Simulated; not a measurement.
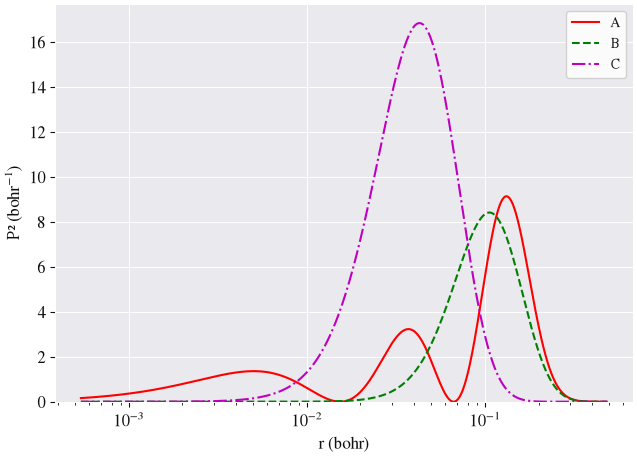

Np⁶⁹⁺ (Z = 93, 24 electrons); electrons: [Ar] 3d6 (3d3/2: 4, 3d5/2: 2). Level of theory: Dirac Kohn-Sham, exchange-only PBE, spin-unpolarised, spherical densities, finite nucleus. Computed with the in-house radial solver.

```
Z 93
configuration [Ar] 3d6
relativity Dirac
functional pbe,
spin unpolarised
j_filling energy
nucleus finite rms 5.7436 fm
c 137.035999084
```

The plot shows the radial probability densities P² (large components) of 2p3/2, 3d3/2 and 3s.

Q: Which curve belongs to which orbital?

Answer: A is 3s; B is 3d3/2; C is 2p3/2. 2p3/2: outer maximum at 0.0429 bohr, ⟨r⟩ = 0.0550 bohr, 0 nodes, eigenvalue −22.48 keV; 3d3/2: outer maximum at 0.106 bohr, ⟨r⟩ = 0.126 bohr, 0 nodes, eigenvalue −8437 eV; 3s: outer maximum at 0.132 bohr, ⟨r⟩ = 0.140 bohr, 2 nodes, eigenvalue −10.21 keV.

Run time: the run behind this needed 0.06 s (wall time) on one thread (processor not recorded).
